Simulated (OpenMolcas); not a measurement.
# One shape, several levels: triplet GeH3O2F

Wanted: a comparison of 3 runs (U-revPBE/def2-SVP, UM06-2X/def2-SVP, UM06-L/def2-SVP) of triplet GeH3O2F. 

Program for the calculation: OpenMolcas 26.06.

2 further runs of the same task are left out: 2 that didn't finish.

## (1) The structure to begin with

GeH3O2F: 7 atoms, total charge 0, spin state triplet. As SMILES of the parent species, `[OH][GeH]([OH])[F]`. Geometry: relaxed at PBE0-D4/def2-TZVP. This is one conformer, not always the lowest. That shape belongs to the parent species and isn't relaxed for this state.

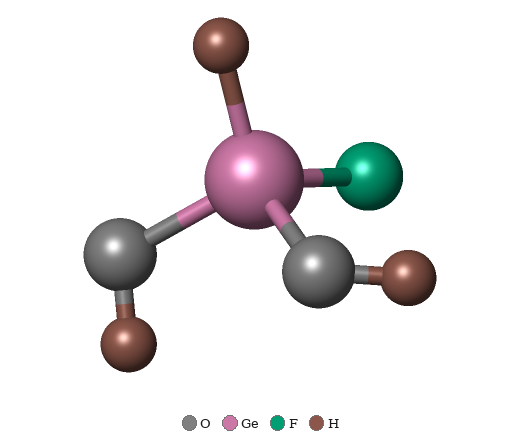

Viewed from a chosen angle; oxygen grey, germanium pink, fluorine teal, hydrogen brown.

## (2) A single-point energy at U-revPBE/def2-SVP (run 1)

run.inp reads:

```
&gateway
baslib = $CurrDir
coord
7
angstrom
O       -0.352900       1.140300      -0.859300
Ge      -0.107500      -0.026800       0.432400
O        1.518200      -0.656000       0.307600
F       -1.260300      -1.284500       0.113200
H       -1.209200       1.041800      -1.283900
H       -0.331400       0.485800       1.847500
H        1.804400      -0.768700      -0.603100
basis = def2-SVP
group = NoSym
&seward
gridinput
Grid=UltraFine
End of Grid
&scf
uhf
spin = 3
ksdft = revPBE
thresholds = 1e-10 1e-07 1e-07 1e-05
prorbitals = 1 2
```

The basis set def2-SVP is read from a file made from the Basis Set Exchange's data (not shown).

The run is started by

```
$ export MOLCAS_MEM=1860
$ pymolcas run.inp > run.log
```

The program printed:

```text
--- Start Module: gateway ---
[...]
--- Stop Module: gateway /rc=_RC_ALL_IS_WELL_ ---
--- Start Module: seward ---
[...]
      Basis functions           89
--- Stop Module: seward /rc=_RC_ALL_IS_WELL_ ---
[...]
--- Start Module: scf ---
[...]
       Convergence after 155 Iterations
[...]
::    Total KS-DFT energy                           -2328.2242350699
[...]
      Total spin, S                                     1.0010944725
[...]
      Total electronic charge=   60.000000
      Total            charge=   -0.000000
[...]
      Dipole Moment (debye):
      Origin of the operator (angstrom)=   -0.1015   -0.1397    0.1974
                   X=  2.1562E-01               Y=  6.5985E-01               Z= -5.0440E-01           Total=  8.5809E-01
      Quadrupole Moment (debye*angstrom):
[...]
--- Stop Module: scf /rc=_RC_ALL_IS_WELL_ ---
[...]
```

Wall time 3.8 min (1 thread of Intel Xeon 6975P-C (Granite Rapids), shared host); peak memory 0.49 GiB.

## (3) The energy at UM06-2X/def2-SVP (run 2)

calc.inp reads:

```
* FGeH3O2 Kohn-Sham DFT

&GATEWAY
 BasLib
 $CurrDir
 Coord
 7
 angstrom
 O       -0.352900       1.140300      -0.859300
 Ge      -0.107500      -0.026800       0.432400
 O        1.518200      -0.656000       0.307600
 F       -1.260300      -1.284500       0.113200
 H       -1.209200       1.041800      -1.283900
 H       -0.331400       0.485800       1.847500
 H        1.804400      -0.768700      -0.603100
 Basis
 def2-SVP
 Group
 NoSym

&SEWARD
 GridInput
 Grid=UltraFine
 End of Grid

&SCF
 UHF
 Spin
 3
 KSDFT
 M062X
 Thresholds
 1e-10 1e-07 1e-07 1e-05
 PrOrbitals
 1 2
```

The basis set def2-SVP is read from a file made from the Basis Set Exchange's data (not shown).

The run is started by

```
$ export MOLCAS_MEM=1860
$ pymolcas calc.inp > calc.log
```

The program printed:

```text
--- Start Module: gateway ---
[...]
--- Stop Module: gateway /rc=_RC_ALL_IS_WELL_ ---
--- Start Module: seward ---
[...]
      Basis functions           89
--- Stop Module: seward /rc=_RC_ALL_IS_WELL_ ---
[...]
--- Start Module: scf ---
[...]
       Convergence after  37 Iterations
[...]
::    Total KS-DFT energy                           -2328.3493234806
[...]
      Total spin, S                                     1.0015743954
[...]
      Total electronic charge=   60.000000
      Total            charge=   -0.000000
[...]
      Dipole Moment (debye):
      Origin of the operator (angstrom)=   -0.1015   -0.1397    0.1974
                   X=  1.2689E+00               Y=  1.4257E+00               Z= -7.8380E-01           Total=  2.0633E+00
      Quadrupole Moment (debye*angstrom):
[...]
--- Stop Module: scf /rc=_RC_ALL_IS_WELL_ ---
[...]
```

It took 86 s on 1 thread of Intel Xeon 6975P-C (Granite Rapids), shared host; peak memory 0.49 GiB.

## (4) A single-point energy at UM06-L/def2-SVP (run 3)

mol.inp reads:

```
* FGeH3O2 Kohn-Sham DFT
>>> EXPORT MOLCAS_PRINT=2

&GATEWAY
  BasLib = $CurrDir
  BasisSet
  O.def2-SVP....
  O1 -0.352900 1.140300 -0.859300 angstrom
  O3 1.518200 -0.656000 0.307600 angstrom
  End of Basis
  BasisSet
  Ge.def2-SVP....
  Ge2 -0.107500 -0.026800 0.432400 angstrom
  End of Basis
  BasisSet
  F.def2-SVP....
  F4 -1.260300 -1.284500 0.113200 angstrom
  End of Basis
  BasisSet
  H.def2-SVP....
  H5 -1.209200 1.041800 -1.283900 angstrom
  H6 -0.331400 0.485800 1.847500 angstrom
  H7 1.804400 -0.768700 -0.603100 angstrom
  End of Basis

&SEWARD
  GridInput
  Grid=UltraFine
  End of Grid

&SCF
  UHF
  Spin = 3
  KSDFT = M06L
  Thresholds = 1e-10 1e-07 1e-07 1e-05
  PrOrbitals = 1 2
```

The basis set def2-SVP is read from a file made from the Basis Set Exchange's data (not shown).

The run is started by

```
$ export MOLCAS_MEM=1860
$ pymolcas mol.inp > mol.log
```

The program printed:

```text
--- Start Module: gateway ---
[...]
--- Stop Module: gateway /rc=_RC_ALL_IS_WELL_ ---
--- Start Module: seward ---
[...]
      Basis functions           89
--- Stop Module: seward /rc=_RC_ALL_IS_WELL_ ---
[...]
--- Start Module: scf ---
[...]
       Convergence after  36 Iterations
[...]
::    Total KS-DFT energy                           -2328.3615695876
[...]
      Total spin, S                                     1.0021922321
[...]
      Total electronic charge=   60.000000
      Total            charge=   -0.000000
[...]
      Dipole Moment (debye):
      Origin of the operator (angstrom)=   -0.1015   -0.1397    0.1974
                   X=  7.8718E-01               Y=  7.3598E-01               Z= -7.3945E-01           Total=  1.3069E+00
      Quadrupole Moment (debye*angstrom):
[...]
--- Stop Module: scf /rc=_RC_ALL_IS_WELL_ ---
[...]
```

Wall time 82 s (1 thread of Intel Xeon 6975P-C (Granite Rapids), shared host); peak memory 0.49 GiB.

## (5) Overview of the runs

| run | level | energy (Eh) | dipole moment (D) | HOMO energy (eV) | ⟨S²⟩ | wall time |
| --- | --- | --- | --- | --- | --- | --- |
| 1 | U-revPBE/def2-SVP | -2328.224235 | 0.86 | -1.26 | 2.003 | 3.8 min |
| 2 | UM06-2X/def2-SVP | -2328.349323 | 2.06 | -3.28 | 2.005 | 86 s |
| 3 | UM06-L/def2-SVP | -2328.361570 | 1.31 | -1.13 | 2.007 | 82 s |

## (6) Summary of results

| quantity | value |
| --- | --- |
| run 3: total energy | -2328.36157 Eh |
| run 3: dipole moment | 1.31 D |
| run 3: HOMO energy (highest over α and β) | -1.13 eV |
| run 3: ⟨S²⟩ | 2.007 |

In words: The dipole moment (its size) runs from 0.86 D (U-revPBE/def2-SVP) to 2.06 D (UM06-2X/def2-SVP). Totals of different functionals can't be ranked against each other. All runs together took 6.6 min, the longest 3.8 min.
